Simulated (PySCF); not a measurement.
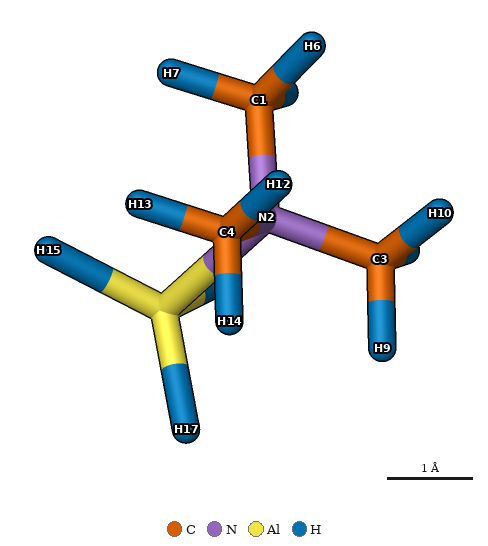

Fig. 1: The structure (stick view, seen at a tilt; atoms are numbered from 1 in the order of the input). Sticks mark near contacts. Bond lengths as drawn: Al–H 1.57 Å, Al–N 2.05 Å, C–H 1.09 to 1.10 Å and C–N 1.45 Å.

C₃H₁₂AlN: NMR shielding calculation

System: C₃H₁₂AlN, SMILES C[N+](C)(C)[AlH3-].
Method: GIAO PBE0/6-31++G** NMR shielding, non-relativistic, gas phase (PySCF 2.14.0).

Some settings of this run were made unusual or wrong on purpose. The geometry comes from this level: GFN2-xTB. Figures and captions count atoms from 1; the log counts them from 0 in places.

The program's output:
```
final grid: 13384 points
cycle   1  E = -418.4011278475  dE =  1.848e-01  |g| = 2.687e-01  |ddm| = 3.576e+00
cycle   2  E = -418.4135614458  dE = -1.243e-02  |g| = 2.059e-01  |ddm| = 8.601e-01
cycle   3  E = -418.4238091451  dE = -1.025e-02  |g| = 4.033e-02  |ddm| = 2.667e-01
cycle   4  E = -418.4241459591  dE = -3.368e-04  |g| = 1.379e-02  |ddm| = 7.191e-02
cycle   5  E = -418.4241854249  dE = -3.947e-05  |g| = 4.298e-03  |ddm| = 3.201e-02
cycle   6  E = -418.4241898316  dE = -4.407e-06  |g| = 1.107e-03  |ddm| = 1.097e-02
cycle   7  E = -418.4241901236  dE = -2.920e-07  |g| = 4.840e-05  |ddm| = 1.947e-03
cycle   8  E = -418.4241901244  dE = -7.867e-10  |g| = 9.798e-06  |ddm| = 3.096e-04
converged SCF energy = -418.4241901244

GIAO shielding tensors (ppm)
atom      isotropic    diamagn.    paramagn.     s11        s22        s33       span
  0 C      152.773     244.551     -91.778    130.478    130.681    197.160     66.682
  1 N      241.988     313.801     -71.813    222.801    251.354    251.809     29.009
  2 C      152.620     244.380     -91.760    130.445    130.545    196.871     66.427
  3 C      152.889     244.585     -91.696    130.562    130.835    197.271     66.710
  4 Al     445.578     793.835    -348.257    429.208    429.624    477.901     48.693
  5 H       29.842      29.601       0.241     26.431     27.212     35.882      9.452
  6 H       28.882      29.673      -0.791     24.711     27.022     34.913     10.202
  7 H       28.884      29.660      -0.776     24.707     27.030     34.915     10.207
  8 H       28.885      29.615      -0.730     24.711     27.025     34.920     10.209
  9 H       29.845      29.579       0.265     26.440     27.220     35.873      9.433
 10 H       28.897      29.654      -0.757     24.722     27.026     34.944     10.222
 11 H       29.847      29.609       0.238     26.437     27.214     35.891      9.454
 12 H       28.891      29.653      -0.761     24.707     27.031     34.937     10.230
 13 H       28.888      29.652      -0.765     24.719     27.016     34.929     10.210
 14 H       27.665      30.046      -2.381     24.283     26.705     32.005      7.722
 15 H       27.663      30.052      -2.389     24.284     26.698     32.007      7.723
 16 H       27.659      30.049      -2.390     24.276     26.698     32.003      7.727
```

This output came from the following input.

The input:
```
{"job": {"kind": "nmr", "xc": "PBE0", "basis": "6-31++G**", "pop": false, "grid": 0, "scf": {"max_cycle": 59}}, "charge": 0, "multiplicity": 1}
C     -0.503277    -0.823511     1.154382
N     -0.135839    -0.057176    -0.023743
C     -0.077344    -0.913546    -1.195684
C     -1.066712     1.037770    -0.234885
Al     1.726036     0.735994     0.286915
H     -1.494418    -1.277797     1.053406
H     -0.491976    -0.164097     2.021896
H      0.240259    -1.604168     1.313112
H      0.247885    -0.320572    -2.050216
H     -1.047720    -1.370629    -1.415901
H      0.662222    -1.695300    -1.024555
H     -2.086823     0.679122    -0.406717
H     -1.052561     1.687036     0.640086
H     -0.736980     1.620753    -1.094431
H      1.401362     1.595596     1.564410
H      2.520147    -0.607695     0.486520
H      1.888741     1.490251    -1.084504
```

The first line tells a small driver script what to run in PySCF; the rest is the geometry in Å.

Run as:
```bash
OMP_NUM_THREADS=1 python <driver script> task.json out
```

Outcome:

```json
{"quantity": "outcome", "value": "converged"}
{"quantity": "total energy", "value": "−418.424190 hartree"}
{"quantity": "HOMO", "value": "−7.42 eV"}
{"quantity": "LUMO", "value": "−0.32 eV"}
{"quantity": "dipole moment", "value": "4.91 D"}
{"quantity": "isotropic shielding, C", "value": "152.6 to 152.9 ppm"}
{"quantity": "isotropic shielding, N", "value": "242.0 ppm"}
{"quantity": "isotropic shielding, Al", "value": "445.6 ppm"}
{"quantity": "isotropic shielding, H", "value": "27.7 to 29.8 ppm"}
{"quantity": "hardware", "value": "1 CPU thread, shared host"}
{"quantity": "wall time", "value": "8.3 s"}
{"quantity": "peak memory", "value": "0.8 GiB"}
```

What went wrong:

Some settings of this run were drawn to be unusual or wrong; see grid = 0. It converged; results that depend on the unusual settings are not reference values.

Hardware used: one thread of Arm Neoverse V1. The machine was shared with other jobs.
